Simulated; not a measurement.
**Single-point calculation, with input and output: GdAg₂**

- system: GdAg₂ (I4/mmm, 3 atoms in the cell)
- method: DFT PBEsol+U, scalar-relativistic, plane waves, PAW, Ueff = 4 eV on Gd f, spin-polarised

Figures and captions count atoms from 1; the log counts them from 0 in places.

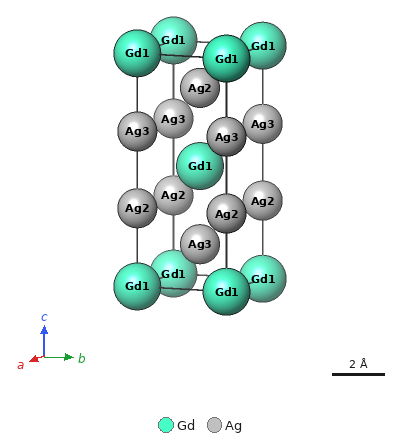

Fig. 1: The structure (spheres-only view of the cell 2 times as large as that of the calculation, set on its symmetry axes, seen slightly off an axis; atoms are numbered from 1 in the order of the input).

The input:
```yaml
crystal:
  lattice:
    - [-1.8844068326, 1.8844068326, 4.6121656501]
    - [1.8844068326, -1.8844068326, 4.6121656501]
    - [1.8844068326, 1.8844068326, -4.6121656501]
  atoms:
    - { symbol: Gd, position: [0.0, 0.0, 0.0], spin: 7.0 }
    - { symbol: Ag, position: [0.3353, 0.3353, 0.0] }
    - { symbol: Ag, position: [0.6647, 0.6647, 0.0] }
basis:
  ecutwfc: 420
  ecutrho_ratio: 4
kpoints:
  mp_grid: { grid: [10, 10, 10] }
hamiltonian:
  xc: pbesol
  hubbard: { sites: [{ species: Gd, l: f, u_eff: 4.0 }] }
scf:
  occupations: { method: gaussian, width: 0.05 }
  lower_state_search: "off"
output:
  forces: true
  stress: true
  eigenvalues: true
  populations: true
  hubbard: { sites: [{ species: Gd, l: f }] }
magnetization:
  spin_polarized: true
checkpoint:
  read: start.run
  write: ck
  compress: false
  write_wavefunctions: false
  write_every: 100000
```

Launch command:
```bash
dft run input.yaml --threads 4 --pin off --max-ram 9216MiB --backend cpu --events-out ev --progress --plain --runs-dir out
```

Log:
```
Gd: projections on atomic orbitals take those of the free atom [Kr 4d10] 4f7 5s2 5p6 5d1 6s2, of charge +0.00 (hamiltonian.pseudopotentials.projection_atoms); the dataset's partial waves leave at most 2.5e-4 of an orbital's norm unspanned inside its sphere
Ag: projections on atomic orbitals take those of the free atom [Ar 3d10] 4s2 4p6 4d10 5s1, of charge +0.00 (hamiltonian.pseudopotentials.projection_atoms); the dataset's partial waves leave at most 1.2e-5 of an orbital's norm unspanned inside its sphere
Engine: dft, x86_64-unknown-linux-gnu
Pseudopotentials: kind: paw
Pseudopotential: Gd, paw, valence charge 18, recommended cutoff 420 eV (normal), Gd.paw
Pseudopotential: Ag, paw, valence charge 19, recommended cutoff 420 eV (normal), Ag.paw
Functional definition: PBEsol
  exchange = pbesol_x
  correlation = pbesol_c
Crystal: 3 atoms, lattice volume = 65.511 Å³
Basis set: ecut = 420 eV, 1267 PW (Γ), exchange–correlation on 72×72×72 points (8 copies of the dense FFT grid, shifted against one another)
Bands: 38, of which v1, the nominal top of the filled ones, is band 28 counted from 1 (27 counted from 0)
Symmetry: 16 space group operations
Space group: I4/mmm (ITA 139), of the structure as read, at distance tolerance 4.0e-5 Å
Magnetic group: BNS 139.531 (UNI 1191), of the structure as read, at distance tolerance 4.0e-5 Å
k-points: 102 of 1000
Non-local potential: Gd, projectors of the file, l = 0: 3, l = 1: 2, l = 2: 2, l = 3: 3
Non-local potential: Ag, projectors of the file, l = 0: 3, l = 1: 2, l = 2: 2, l = 3: 1
PAW form: soft (Blöchl's): semilocal exchange-correlation on the pseudo side does not see the compensation charge
PAW frozen core: Gd, regenerated for the run's functional, and the local potential with it (the file was generated under x = pbe(κ = 0.804, μ = 0.2195149727645171), c = pbe(β = 0.06672455060314922))
PAW frozen core: Ag, regenerated for the run's functional, and the local potential with it (the file was generated under x = pbe(κ = 0.804, μ = 0.2195149727645171), c = pbe(β = 0.06672455060314922))
PAW one-centre angular grid: Gd, 590 points (default); XC on 64 Gauss nodes
PAW one-centre angular grid: Ag, 590 points (default); XC on 64 Gauss nodes
Initial density: read from a saved state, or passed on in memory by an earlier SCF of this step, an earlier step, the calling program or the single point that the run made first
Stability of the state it starts from, as read at its close in the collinear treatment: not read negative (Ritz values of 1 − χ₀K, real part plus size of imaginary part, from 0.91 to 1.3, by its mixing steps under the symmetry group of the SCF that read it); its run was given moments
Starting moments: Σ|m| = 7 μB on 1 of 3 sites; this step starts from the density that it was given
Initial wavefunctions: pseudopotential atomic-orbital guess
Functional: x = pbesol(κ = 0.804, μ = 0.12345679012345678), c = pbesol(β = 0.046)
iter 1 solved again at ethr=7.19e-7 eV; its pass at ethr=3.10e-3 eV (dr2=4.03e-4 eV) is discarded
SCF iter   1: F=—  HF=-24273.177501 eV  |F-HF|=—  |Δ(HF+E_count)|=         —  Δρ=9.37e-4 (↑9.37e-4 ↓7.72e-4)  dr2=4.37e-4  dr2_m=3.59e-4  M=7.189 μB ∫|m|=7.236 μB  β_m=0.30  ethr=7.19e-7  ⟨swp⟩=3.1  Hψ=44483  notcnv=0
preconditioner: auto → Kerker (q_TF=auto, 2.658 Å⁻¹)  [metal: Δε(μ)=0.021 eV  Ē_g=10.598 eV  σ=0.050 eV  W_gap=0.23  n_scr=22 (ndim 8)  ℏωp=28.3 eV  f_vac=0.000  D(μ)=1.18/eV (n_scr^D=10)]
spin=Collinear: Kerker preconditioning applied to the charge; magnetization (m = ρ↑ − ρ↓) channel mixes plain (no charge-response kernel on spin).
SCF iter   2: F=—  HF=-24273.177788 eV  |F-HF|=—  |Δ(HF+E_count)|=   2.87e-4  Δρ=7.00e-4 (↑7.00e-4 ↓5.80e-4)  dr2=3.00e-4  dr2_m=1.97e-4  M=7.193 μB ∫|m|=7.241 μB  β_m=0.65  ethr=7.19e-7  ⟨swp⟩=1.1  Hψ=7763  notcnv=0
SCF iter   3: F=—  HF=-24273.178213 eV  |F-HF|=—  |Δ(HF+E_count)|=   4.26e-4  Δρ=1.14e-4 (↑1.11e-4 ↓1.14e-4)  dr2=3.60e-5  dr2_m=3.82e-6  M=7.208 μB ∫|m|=7.259 μB  β_m=0.78  ethr=5.36e-7  ⟨swp⟩=2.0  Hψ=11681  notcnv=0
SCF iter   4: F=—  HF=-24273.178216 eV  |F-HF|=—  |Δ(HF+E_count)|=   2.43e-6  Δρ=5.55e-5 (↑5.55e-5 ↓3.91e-5)  dr2=6.38e-6  dr2_m=5.38e-7  M=7.211 μB ∫|m|=7.263 μB  β_m=0.78  ethr=6.43e-8  ⟨swp⟩=2.1  Hψ=11265  notcnv=0
SCF iter   5: F=—  HF=-24273.178214 eV  |F-HF|=—  |Δ(HF+E_count)|=   1.95e-6  Δρ=1.80e-5 (↑1.58e-5 ↓1.80e-5)  dr2=5.98e-7  dr2_m=9.88e-8  M=7.212 μB ∫|m|=7.264 μB  β_m=0.76  ethr=1.14e-8  ⟨swp⟩=2.0  Hψ=11372  notcnv=0
SCF iter   6: F=—  HF=-24273.178214 eV  |F-HF|=—  |Δ(HF+E_count)|=   1.11e-7  Δρ=1.03e-5 (↑1.03e-5 ↓9.04e-6)  dr2=1.17e-7  dr2_m=3.48e-8  M=7.211 μB ∫|m|=7.264 μB  β_m=0.86  ethr=1.07e-9  ⟨swp⟩=2.1  Hψ=11805  notcnv=0
SCF iter   7: F=-24273.178214 eV  HF=-24273.178214 eV  |F-HF|=5.61e-9  |Δ(HF+E_count)|=   1.11e-7  Δρ=3.93e-6 (↑2.20e-6 ↓3.93e-6)  dr2=1.77e-8  dr2_m=3.23e-9  M=7.211 μB ∫|m|=7.263 μB  ethr=1.79e-10  ⟨swp⟩=4.7  Hψ=28866  notcnv=0
SCF 1 converged in 7 iterations: F = -24273.178214 eV  dr2 = 1.77e-8
  greatest PAW one-centre occupation: 1.001 electrons in one spin orbital (limit 2), on the Ag atom at site 2 (counted from 0), in its partial waves of l = 0
SCF converged after 7 iterations
Magnetization: 7.2111 μB (31.6056 up, 24.3944 down)
Absolute magnetization: 7.2639 μB (∫|ρ↑−ρ↓|, with the PAW one-centre terms)
Spin contamination: 0.0113 ħ² per cell (⟨S²⟩ above its minimum at these occupations)
Per-site moments (μB) at R_I (Å): [(7.078488359421114, 1.2653796896358236), (-0.00549111584653307, 1.2533790762429253), (-0.0054911158465333915, 1.2533790762429253)]
Free energy (F): -24273.178214 eV
Harris-Foulkes:  -24273.178214 eV  (|F-HF|=5.61e-9)
Internal energy: -24273.176282 eV  (E = F + TS)
E sigma→0 (E₀):  -24273.177248 eV
Entropy (-TS):   -0.001932 eV (-0.644 meV/atom)
Fermi energy:    15.250094 eV
--- Per-component energies (eV) ---
  E_band       = -562.592732
  E_kinetic    = 1458.506418
  E_local      = -6797.434868  (includes V_loc(G=0)·N_el)
  E_nonlocal   = 450.567637
  E_hartree    = 2992.884750
  E_xc         = -600.200109
  E_vxc        = -722.623285  (∫ρ·V_xc dr)
  E_hubbard    = 0.055529  (on-site DFT+U / exact-exchange correction)
  E_vhub       = -13.934198  (the Hubbard potential's part of the band-sum identity)
  E_paw        = -14012.314397  (= ΣΔE_a)
  E_vpaw       = -923.451482  (= ΣTr[D̂ρ^β])
  E_aug_tail   = 0.000571  (compensation charges beyond the density's cutoff)
  E_ewald      = -7766.548462
  E_core_change = 1.306649  (= ΣΔE_core)
  E_smearing   = -0.001932  (= −TS)
  E_closure    = -0.000000  (closes the sum)
  Σ components = -24273.178214   (vs F -24273.178214, Δ=0.00e0)
--- Forces (eV/Å), atoms counted from 1 ---
  atom   1  Gd     0.00000000     0.00000000     0.00000000
  atom   2  Ag    -0.00000000    -0.00000000    -0.28436971
  atom   3  Ag     0.00000000     0.00000000     0.28436971
  max |Σ_I F_I| component: 5.55e-17 eV/Å
--- Stress (GPa, compression-positive) ---
       -2.235230       0.000000       0.000000
        0.000000      -2.235230       0.000000
        0.000000      -0.000000      -3.178632
  P = ⅓ Tr σ = -2.5497 GPa (-25.497 kbar)
--- Band table (eV; the first three rows and the last of 204) ---
  k-point 0 ↑: bands = ["-77.0653", "-77.0603", "-40.5751", "-40.5476", "-40.5476", "-40.5374", "-40.5263", "-40.5263", "-30.3324", "-7.7196", "-7.5925", "-7.5925", "7.8901", "7.9335", "7.9335", "7.9373", "7.9504", "7.9831", "7.9831", "8.4856", "9.9148", "10.1196", "10.2861", "10.3260", "10.4201", "10.5644", "10.5644", "10.6953", "10.6953", "11.2078", "13.8963", "15.6375", "16.6631", "16.6631", "17.9484", "19.0463", "22.8896", "23.9702"]
  k-point 1 ↑: bands = ["-77.0651", "-77.0604", "-40.5749", "-40.5481", "-40.5480", "-40.5354", "-40.5285", "-40.5262", "-30.3301", "-7.7143", "-7.6169", "-7.6143", "7.9023", "7.9336", "7.9367", "7.9382", "7.9499", "7.9721", "7.9806", "8.7564", "9.9494", "10.1227", "10.2576", "10.3054", "10.3699", "10.5679", "10.5751", "10.6067", "10.7970", "11.1730", "14.1567", "15.7661", "16.2602", "16.4076", "18.5953", "18.8065", "22.7939", "22.8053"]
  k-point 2 ↑: bands = ["-77.0646", "-77.0608", "-40.5742", "-40.5494", "-40.5479", "-40.5345", "-40.5313", "-40.5261", "-30.3241", "-7.7015", "-7.6773", "-7.6706", "7.9313", "7.9336", "7.9421", "7.9440", "7.9505", "7.9523", "7.9750", "9.3429", "9.9876", "10.0557", "10.1856", "10.3420", "10.3555", "10.5864", "10.5866", "10.6410", "10.9387", "11.2260", "14.6719", "15.7347", "15.9743", "16.1941", "17.4473", "19.5787", "21.9127", "22.7565"]
  k-point 101 ↓: bands = ["-77.0729", "-77.0703", "-40.5731", "-40.5635", "-40.5576", "-40.5576", "-40.5323", "-40.5323", "-27.2347", "-5.4997", "-5.3013", "-5.3013", "9.4646", "9.5362", "10.2098", "10.2098", "10.2599", "10.2637", "10.8115", "10.9316", "10.9386", "10.9386", "10.9817", "11.9175", "16.4039", "17.1258", "17.1258", "17.1401", "17.1700", "17.2200", "17.2200", "17.2717", "18.6315", "19.0201", "19.0201", "20.0671", "20.2663", "20.2663"]
Occupation matrices written to [file]
--- Löwdin populations: 3 sites ---
  site symbol       q [e]    m [muB]
     0     Gd     18.2734     7.2381
     1     Ag     18.7052    -0.0227
     2     Ag     18.7052    -0.0227
  spilling = 0.005647 (of n_electrons = 56.000000)
--- Occupation matrices: 1 shell (run DFT+U table (all-electron-ortho-atomic); ε = 1.07e-4) ---
  Gd0 f_4F: site group D4h (4/mmm)
  Gd0 f_4F up     Tr n = 6.9974  λ = 0.999 0.999 1.000 1.000 1.000 1.000 1.000  [2× z3 0.50 A2u(0.50) | 2× x(x2-3y2) 0.38 Eu(1.00) | 3× z(x2-y2) 0.33 Eu(0.67)]
  Gd0 f_4F dn     Tr n = 0.0252  λ = 0.002 0.002 0.003 0.003 0.004 0.005 0.005  [2× xz2 0.27 Eu(1.00) | z(x2-y2) 1.00 B2u(1.00) | z3 1.00 A2u(1.00) | xyz 1.00 B1u(1.00) | 2× x(x2-3y2) 0.27 Eu(1.00)]
  Tr n, λ and their labels are of the run-group-symmetrised matrices; stabiliser: 16 of 32 elements of G0×{1,Θ} (closed), max defect 2.8e-15 at τ = 2.3e-5
```

File populations.tsv:
```
# site	symbol	l	j	q_up	q_dn
# orbitals = lowdin
# n_electrons = 56.000000
# spilling = 0.005647
# projection_atom_Gd: [Kr 4d10] 4f7 5s2 5p6 5d1 6s2
# projection_atom_Ag: [Ar 3d10] 4s2 4p6 4d10 5s1
0	Gd	0_5S	-	0.986898	0.989301
0	Gd	0_6S	-	0.417392	0.391127
0	Gd	1_5P	-	2.994742	2.989858
0	Gd	2_5D	-	1.358755	1.118220
0	Gd	3_4F	-	6.997961	0.029179
1	Ag	0_4S	-	0.991073	0.990773
1	Ag	0_5S	-	0.492473	0.508463
1	Ag	1_4P	-	2.995504	2.994777
1	Ag	2_4D	-	4.862166	4.869929
2	Ag	0_4S	-	0.991073	0.990773
2	Ag	0_5S	-	0.492473	0.508463
2	Ag	1_4P	-	2.995504	2.994777
2	Ag	2_4D	-	4.862166	4.869929
```

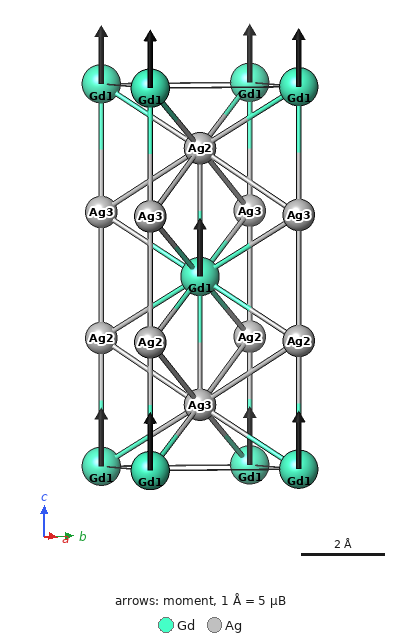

Fig. 2: Magnetic moments of the sites as black arrows (ball-and-stick view of the cell 2 times as large as that of the calculation, set on its symmetry axes, seen at an oblique angle; atoms are numbered from 1 in the order of the input); small moments hardly show. The run is collinear, so the axis drawn is arbitrary. Site moments: Gd1 (7.08 μB). They are counted near the atoms and needn't add up to the moment of the cell.

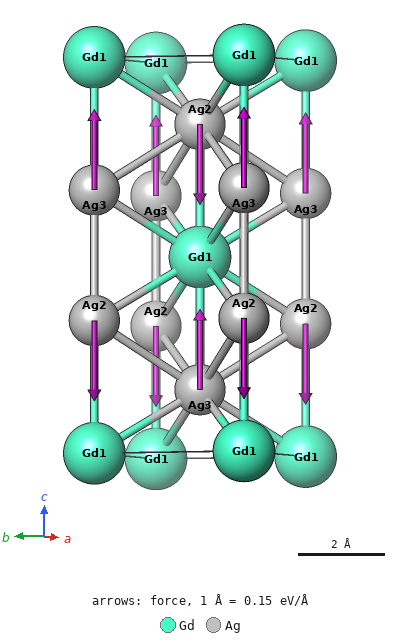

Fig. 3: Forces on the atoms as pink arrows (ball-and-stick view of the cell 2 times as large as that of the calculation, set on its symmetry axes, seen at an oblique angle; atoms are numbered from 1 in the order of the input). The largest act on Ag2, Ag3 (0.28 eV/Å). The geometry is not a stationary point of this energy.

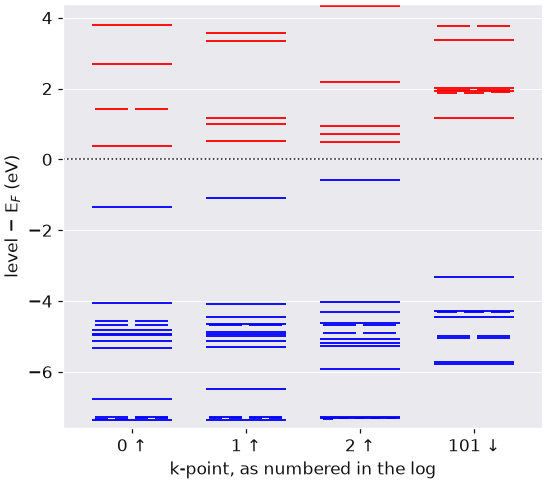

Fig. 4: Kohn–Sham levels near the Fermi level (dotted) at the few k-points that the log prints; levels within 0.02 eV of each other stand side by side. The system is metallic on the full mesh.

Summary:

- outcome: converged
- space group (tolerance 0.01 Å): I4/mmm (139)
- electrons treated: 56
- free energy: −24273.1782 eV
- Fermi energy: 15.250 eV
- gap on the k-point mesh: none (metallic)
- net moment of the cell: 7.21 μB
- integrated absolute moment: 7.26 μB
- pressure: −2.55 GPa
- largest force (length of the vector): 0.284 eV/Å
- hardware: 4 threads of AMD EPYC 7571, 12 GiB of memory available, shared host
- wall time: 26 s (CPU time 86 s)
- peak memory: 0.89 GiB

DFT+U on an f shell has many self-consistent states, and spin–orbit coupling is left out here.
